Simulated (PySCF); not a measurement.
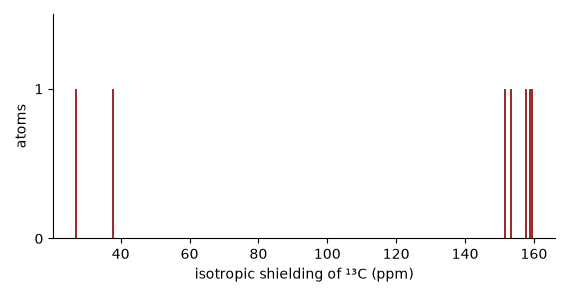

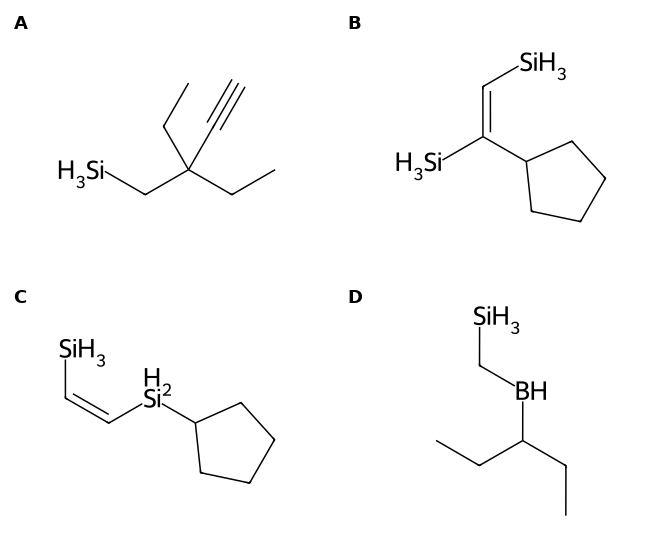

The sticks are computed shieldings of one of the molecules, for one fixed geometry (GFN2-xTB) with near-equal lines merged to their mean. Low shielding means a high chemical shift. Method: GIAO PBE0/pcSseg-1 NMR shielding, non-relativistic, gas phase (PySCF 2.14.0).

Which molecule gives this pattern?

Answer. C, `[SiH3]/C=C\[SiH2]C1CCCC1`. Its 7 C atoms give lines at 27.0, 37.9, 151.7, 153.4, 157.6, 158.8, 159.5 ppm.

The geometry is semi-empirical. Around B, Si such bond lengths and angles can be off by a tenth of an ångström or more and by several degrees, and values that hang on the shape move with them.

Timing: 4 timed runs behind this (PBE0/pcSseg-1 NMR shielding; inputs of 25 atoms) needed 38 to 52 s of wall time each, on one thread of Arm Neoverse V2. The hosts were shared, so the times are rough.
